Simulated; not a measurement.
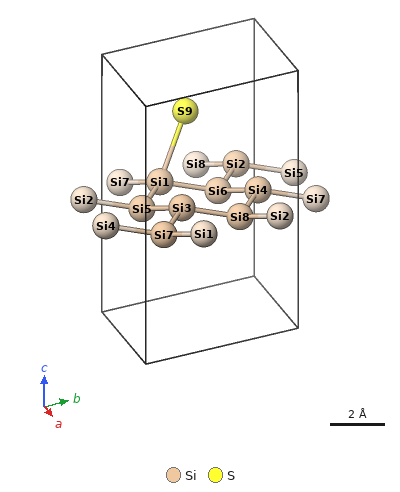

**Figure 1.** The structure (ball-and-stick view of the cell of the calculation, with the vacuum cut short, seen slightly off an axis; neighbours outside the cell are drawn fainter; atoms are numbered from 1 in the order of the input). An atom can appear more than once, as a periodic image. Near neighbours in the periodic cell (some may lie outside the picture): Si has 1 S at 2.81 Å and 3 Si at 2.27 Å; Si has 3 Si at 2.27 Å; S has 1 Si at 2.81 Å.

**Si$_{8}$S: one change and its effect**

System: Si$_{8}$S (slab, 9 atoms in the cell).
Method of run 1: DFT PBE+D3(BJ), scalar-relativistic, plane waves, PAW, PAW set soft_1, spin-polarised.

Text and figures count atoms from 1; the logs count them from 0 in places.

**The input, run 1**
```yaml
crystal:
  lattice:
    - [7.6950509495, 0.0, 0.0]
    - [-3.8475254748, 6.6641096057, 0.0]
    - [0.0, 0.0, 17.7707979143]
  atoms:
    - { symbol: Si, position: [0.1666666667, 0.3333333333, 0.2515811578] }
    - { symbol: Si, position: [0.1666666667, 0.8333333333, 0.2515811578] }
    - { symbol: Si, position: [0.6666666667, 0.3333333333, 0.2515811578] }
    - { symbol: Si, position: [0.6666666667, 0.8333333333, 0.2515811578] }
    - { symbol: Si, position: [0.3333333333, 0.1666666667, 0.2250883736] }
    - { symbol: Si, position: [0.3333333333, 0.6666666667, 0.2250883736] }
    - { symbol: Si, position: [0.8333333333, 0.1666666667, 0.2250883736] }
    - { symbol: Si, position: [0.8333333333, 0.6666666667, 0.2250883736] }
    - { symbol: S, position: [0.1666666667, 0.5, 0.3922613913], spin: 2.0 }
basis:
  ecutwfc: 420
kpoints:
  mp_grid: { grid: [6, 6, 1] }
hamiltonian:
  xc: pbe
  pseudopotentials: { kind: paw, paw: { folder: soft_1 } }
  dispersion: d3bj
scf:
  occupations: { method: gaussian, width: 0.1 }
output:
  forces: true
  eigenvalues: true
  populations: true
magnetization:
  spin_polarized: true
efield:
  axis: 3
  dipole_correction: true
  ramp_width: 0.04
```

Command:
```bash
dft run input.yaml --threads 1 --pin off --max-ram 3072MiB --backend cpu --events-out ev --progress --plain --runs-dir out
```

Hardware: 1 thread of Arm Neoverse V1, 24 GiB of memory available, shared host.

**Output, shortened to warnings, some set-up lines, iterations and results (run 1)**
```
Basis set: ecut = 420 eV, 17825 PW (Γ), exchange–correlation on 108×108×240 points (8 copies of the dense FFT grid, shifted against one another)
Symmetry: 1 space group operations
k-points: 20 of 36 (time reversal used)
Initial density: superposition of atomic densities (neutral atoms: chi_scale 0, normalization atom)
[...]
SCF iter   1: F=—  HF=-5984.411533 eV  |F-HF|=—  |Δ(HF+E_count)|=         —  Δρ=1.25e-2 (↑1.03e-2 ↓1.25e-2)  dr2=4.63e0  dr2_m=2.25e-1  M=1.040 μB ∫|m|=1.224 μB  β_m=0.30  …
SCF iter   2: F=—  HF=-5983.916055 eV  |F-HF|=—  |Δ(HF+E_count)|=   4.95e-1  Δρ=9.98e-3 (↑6.93e-3 ↓9.98e-3)  dr2=3.18e0  dr2_m=1.74e-1  M=0.764 μB ∫|m|=0.975 μB  β_m=0.30  …
SCF iter   3: F=—  HF=-5983.553339 eV  |F-HF|=—  |Δ(HF+E_count)|=   3.63e-1  Δρ=6.74e-3 (↑3.00e-3 ↓6.74e-3)  dr2=1.73e0  dr2_m=1.06e-1  M=0.655 μB ∫|m|=0.856 μB  β_m=0.30  …
SCF iter   4: F=—  HF=-5983.444134 eV  |F-HF|=—  |Δ(HF+E_count)|=   1.09e-1  Δρ=3.30e-3 (↑1.51e-3 ↓3.30e-3)  dr2=3.28e-1  dr2_m=3.46e-2  M=0.780 μB ∫|m|=0.952 μB  β_m=0.30  …
SCF iter   5: F=—  HF=-5983.427090 eV  |F-HF|=—  |Δ(HF+E_count)|=   1.70e-2  Δρ=1.46e-3 (↑1.26e-3 ↓1.46e-3)  dr2=3.17e-2  dr2_m=8.77e-3  M=0.920 μB ∫|m|=1.075 μB  β_m=1.00  …
[... 17 lines ...]
SCF iter  23: F=—  HF=-5983.462833 eV  |F-HF|=—  |Δ(HF+E_count)|=   9.30e-8  Δρ=1.41e-6 (↑1.41e-6 ↓1.31e-6)  dr2=5.15e-8  dr2_m=1.28e-8  M=0.061 μB ∫|m|=1.017 μB  β_m=0.93  …
SCF iter  24: F=—  HF=-5983.462833 eV  |F-HF|=—  |Δ(HF+E_count)|=   4.12e-8  Δρ=6.45e-7 (↑6.45e-7 ↓5.71e-7)  dr2=2.13e-8  dr2_m=1.75e-9  M=0.061 μB ∫|m|=1.017 μB  β_m=0.74  …
SCF iter  25: F=—  HF=-5983.462833 eV  |F-HF|=—  |Δ(HF+E_count)|=   7.11e-9  Δρ=2.52e-7 (↑1.99e-7 ↓2.52e-7)  dr2=2.19e-9  dr2_m=2.85e-10  M=0.061 μB ∫|m|=1.017 μB  β_m=0.65  …
SCF iter  26: F=-5983.462833 eV  HF=-5983.462833 eV  |F-HF|=5.60e-10  |Δ(HF+E_count)|=  9.35e-10  Δρ=1.14e-7 (↑1.08e-7 ↓1.14e-7)  dr2=7.20e-11  dr2_m=9.61e-11  M=0.061 μB …
SCF 1 converged in 26 iterations: F = -5983.462833 eV  dr2 = 7.20e-11
SCF converged after 26 iterations
Magnetization: 0.0611 μB (19.0305 up, 18.9695 down)
Absolute magnetization: 1.0152 μB (∫|ρ↑−ρ↓|, with the PAW one-centre terms)
Spin contamination: 0.3091 ħ² per cell (⟨S²⟩ above its minimum at these occupations)
Per-site moments (μB) at R_I (Å): [(0.0021718641363537862, 0.9366688615073264), (0.02338964933072585, 0.9366688615073264), (0.026346612037658826, 0.9366688615073262), (0.020783016418530826, 0.9366688615073264), (-0.027609198482420112, 0.9366688615073264), (-0.011983887751250994, …
Free energy (F): -5983.462833 eV
Harris-Foulkes:  -5983.462833 eV  (|F-HF|=5.60e-10)
Internal energy: -5983.452936 eV  (E = F + TS)
E sigma→0 (E₀):  -5983.457884 eV
Entropy (-TS):   -0.009897 eV (-1.100 meV/atom)
Fermi energy:    -3.063190 eV
Dipole field:    D = -0.072500 V/Å  (p = -0.365122 e·Å, saw-weighted, corrected)
Work function:   Φ+ = 5.9297 eV   Φ− = 4.6413 eV
Levels:          The Fermi level and band energies are counted from a zero that moves with the ramp; work functions are not
--- Per-component energies (eV) ---
  E_band       = -296.353692
  E_kinetic    = 414.097625
  E_local      = -5181.611802  (includes V_loc(G=0)·N_el)
  E_nonlocal   = 217.773637
  E_hartree    = 2363.370565
  E_xc         = -530.056059
  E_vxc        = -449.980969  (∫ρ·V_xc dr)
  E_paw        = -4699.745096  (= ΣΔE_a)
  E_vpaw       = -21.146251  (= ΣTr[D̂ρ^β])
  E_aug_tail   = 0.000312  (compensation charges beyond the density's cutoff)
  E_efield     = 0.013236  (sawtooth field / dipole correction)
  E_vefield    = -2.227386  (∫n·V_field dr)
  E_ewald      = 1434.418581
  E_disp       = -1.713935  (pairwise vdW)
  E_smearing   = -0.009897  (= −TS)
  E_closure    = -0.000000  (closes the sum)
  Σ components = -5983.462833   (vs F -5983.462833, Δ=0.00e0)
--- Forces (eV/Å), atoms counted from 1 ---
  atom   1  Si    -0.40373540     0.40131044     1.85930511
  atom   2  Si    -0.12120310     0.09053493     0.22543551
  atom   3  Si     0.00588652     0.03725585     0.06176389
  atom   4  Si     0.15923956     0.22829808    -0.03138132
  atom   5  Si     0.34282846    -0.29236657    -0.13465955
  atom   6  Si    -0.03405838     0.22680837     0.61204153
  atom   7  Si    -0.38500738    -0.36870605    -0.06034644
  atom   8  Si    -0.08826597    -0.04502199    -0.03245934
  atom   9  S      0.52431760    -0.27811673    -2.49970226
  max |Σ_I F_I| component: 3.68e-6 eV/Å
--- Löwdin populations: 9 sites ---
  site symbol       q [e]    m [muB]
     0     Si      3.8121     0.0124
     1     Si      3.8668     0.0721
[...]
```

Run 2 used a changed input.

**The two runs side by side**

| quantity | run 1 | run 2 |
| --- | --- | --- |
| outcome | converged | converged |
| free energy per atom (eV) | −664.8292 | −664.8651 |
| energy per atom, smearing taken to zero (eV) | −664.8287 | −664.8643 |
| net moment of the cell (μB) | 0.06 | 0.05 |
| absolute moment of the cell (μB) | 1.02 | 0.79 |
| work function (eV) | 5.93 | 5.95 |
| largest force (eV/Å) | 2.569 | 2.983 |
| SCF iterations | 26 | 27 |
| irreducible k-points | 20 | 20 |
| plane waves at Γ | 17825 | 17825 |
| wall time (shared host) | 4.1 min | 4.1 min |

Which change of the input explains these differences?

The change (lines with − go, lines with + come):
```diff
-    - { symbol: S, position: [0.1666666667, 0.5, 0.3922613913], spin: 2.0 }
+    - { symbol: S, position: [0.1666666667, 0.4166666667, 0.3922613913], spin: 2.0 }
```

With the same functional and potentials, run 2 lies 35.9 meV per atom lower. The largest force goes from 2.569 to 2.983 eV/Å. The SCF takes 27 iterations against 26.

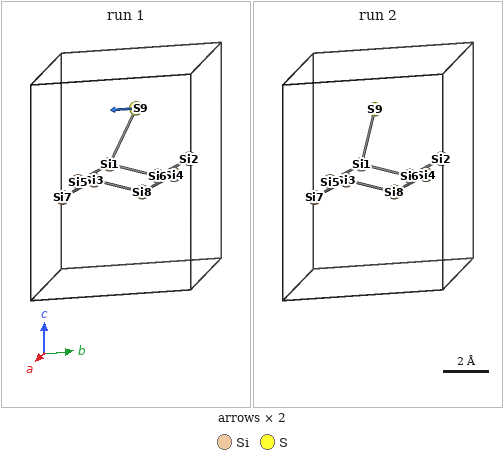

**Figure 2.** The two input geometries at one scale (ball-and-stick view of the cell of the calculation, with the vacuum cut short, seen slightly off an axis). The blue arrows on the first give the shifts of the atoms relative to the cell, magnified 2 times. The atom that moves furthest is S9 (0.64 Å). Si stays in place. The lattice vectors keep their values. Among the contacts that change: Si1–S9 2.810 → 2.581 Å.

**Output, shortened to warnings, some set-up lines, iterations and results (run 2)**
```
Basis set: ecut = 420 eV, 17825 PW (Γ), exchange–correlation on 108×108×240 points (8 copies of the dense FFT grid, shifted against one another)
Symmetry: 1 space group operations
k-points: 20 of 36 (time reversal used)
Initial density: superposition of atomic densities (neutral atoms: chi_scale 0, normalization atom)
[...]
SCF iter   1: F=—  HF=-5984.714046 eV  |F-HF|=—  |Δ(HF+E_count)|=         —  Δρ=1.36e-2 (↑1.07e-2 ↓1.36e-2)  dr2=5.35e0  dr2_m=3.46e-1  M=0.575 μB ∫|m|=0.862 μB  β_m=0.30  …
SCF iter   2: F=—  HF=-5984.271703 eV  |F-HF|=—  |Δ(HF+E_count)|=   4.42e-1  Δρ=1.10e-2 (↑7.23e-3 ↓1.10e-2)  dr2=3.96e0  dr2_m=2.45e-1  M=0.266 μB ∫|m|=0.658 μB  β_m=0.30  …
SCF iter   3: F=—  HF=-5983.895349 eV  |F-HF|=—  |Δ(HF+E_count)|=   3.76e-1  Δρ=7.42e-3 (↑3.44e-3 ↓7.42e-3)  dr2=2.06e0  dr2_m=1.36e-1  M=0.203 μB ∫|m|=0.569 μB  β_m=0.30  …
SCF iter   4: F=—  HF=-5983.748339 eV  |F-HF|=—  |Δ(HF+E_count)|=   1.47e-1  Δρ=2.95e-3 (↑1.78e-3 ↓2.95e-3)  dr2=1.63e-1  dr2_m=3.34e-2  M=0.491 μB ∫|m|=0.700 μB  β_m=0.30  …
SCF iter   5: F=—  HF=-5983.747670 eV  |F-HF|=—  |Δ(HF+E_count)|=   6.69e-4  Δρ=1.39e-3 (↑1.37e-3 ↓1.39e-3)  dr2=2.91e-2  dr2_m=1.14e-2  M=0.608 μB ∫|m|=0.778 μB  β_m=0.30  …
[... 18 lines ...]
SCF iter  24: F=—  HF=-5983.785980 eV  |F-HF|=—  |Δ(HF+E_count)|=   2.69e-8  Δρ=6.76e-7 (↑5.89e-7 ↓6.76e-7)  dr2=1.69e-8  dr2_m=2.30e-9  M=0.049 μB ∫|m|=0.790 μB  β_m=0.86  …
SCF iter  25: F=—  HF=-5983.785980 eV  |F-HF|=—  |Δ(HF+E_count)|=   1.24e-8  Δρ=2.76e-7 (↑2.67e-7 ↓2.76e-7)  dr2=1.60e-9  dr2_m=4.51e-10  M=0.050 μB ∫|m|=0.790 μB  β_m=0.89  …
SCF iter  26: F=—  HF=-5983.785980 eV  |F-HF|=—  |Δ(HF+E_count)|=   1.55e-9  Δρ=2.26e-7 (↑1.16e-7 ↓2.26e-7)  dr2=8.17e-10  dr2_m=1.77e-10  M=0.050 μB ∫|m|=0.790 μB  β_m=0.79  …
SCF iter  27: F=-5983.785980 eV  HF=-5983.785980 eV  |F-HF|=1.29e-10  |Δ(HF+E_count)|=  8.92e-10  Δρ=9.21e-8 (↑9.21e-8 ↓8.72e-8)  dr2=3.67e-11  dr2_m=6.44e-11  M=0.050 μB …
SCF 1 converged in 27 iterations: F = -5983.785980 eV  dr2 = 3.67e-11
SCF converged after 27 iterations
Magnetization: 0.0495 μB (19.0248 up, 18.9752 down)
Absolute magnetization: 0.7895 μB (∫|ρ↑−ρ↓|, with the PAW one-centre terms)
Spin contamination: 0.1735 ħ² per cell (⟨S²⟩ above its minimum at these occupations)
Per-site moments (μB) at R_I (Å): [(0.00015052680212871236, 0.9366688615073264), (0.01666888749391293, 0.9366688615073264), (0.0177472938933672, 0.9366688615073262), (0.011257679675951099, 0.9366688615073264), (-0.030121384446265234, 0.9366688615073264), (-0.010643119117806032, 0.9366688615073264), …
Free energy (F): -5983.785980 eV
Harris-Foulkes:  -5983.785980 eV  (|F-HF|=1.29e-10)
Internal energy: -5983.771223 eV  (E = F + TS)
E sigma→0 (E₀):  -5983.778602 eV
Entropy (-TS):   -0.014757 eV (-1.640 meV/atom)
Fermi energy:    -3.057435 eV
Dipole field:    D = -0.076177 V/Å  (p = -0.383639 e·Å, saw-weighted, corrected)
Work function:   Φ+ = 5.9495 eV   Φ− = 4.5958 eV
Levels:          The Fermi level and band energies are counted from a zero that moves with the ramp; work functions are not
--- Per-component energies (eV) ---
  E_band       = -296.872467
  E_kinetic    = 414.864761
  E_local      = -5187.617383  (includes V_loc(G=0)·N_el)
  E_nonlocal   = 217.762476
  E_hartree    = 2366.054424
  E_xc         = -530.380835
  E_vxc        = -450.424744  (∫ρ·V_xc dr)
  E_paw        = -4699.837055  (= ΣΔE_a)
  E_vpaw       = -21.227799  (= ΣTr[D̂ρ^β])
  E_aug_tail   = 0.000311  (compensation charges beyond the density's cutoff)
  E_efield     = 0.014612  (sawtooth field / dipole correction)
  E_vefield    = -2.338933  (∫n·V_field dr)
  E_ewald      = 1437.048321
  E_disp       = -1.680857  (pairwise vdW)
  E_smearing   = -0.014757  (= −TS)
  E_closure    = -0.000000  (closes the sum)
  Σ components = -5983.785980   (vs F -5983.785980, Δ=0.00e0)
--- Forces (eV/Å), atoms counted from 1 ---
  atom   1  Si    -0.28031636     0.36305081     2.74025985
  atom   2  Si    -0.07888925     0.18698072     0.02580274
  atom   3  Si    -0.05473135    -0.00699375     0.01947258
  atom   4  Si     0.02374222     0.17343781    -0.03036295
  atom   5  Si     0.49677529    -0.37815459    -0.08972554
  atom   6  Si     0.01656234     0.36289934     0.34300193
  atom   7  Si    -0.43174350    -0.38969135    -0.00338170
  atom   8  Si    -0.00960669    -0.01600082    -0.05383959
  atom   9  S      0.31820925    -0.29552844    -2.95122969
  max |Σ_I F_I| component: 2.37e-6 eV/Å
--- Löwdin populations: 9 sites ---
  site symbol       q [e]    m [muB]
     0     Si      3.7953     0.0023
     1     Si      3.8954     0.0570
     2     Si      3.8893     0.0646
[...]
```
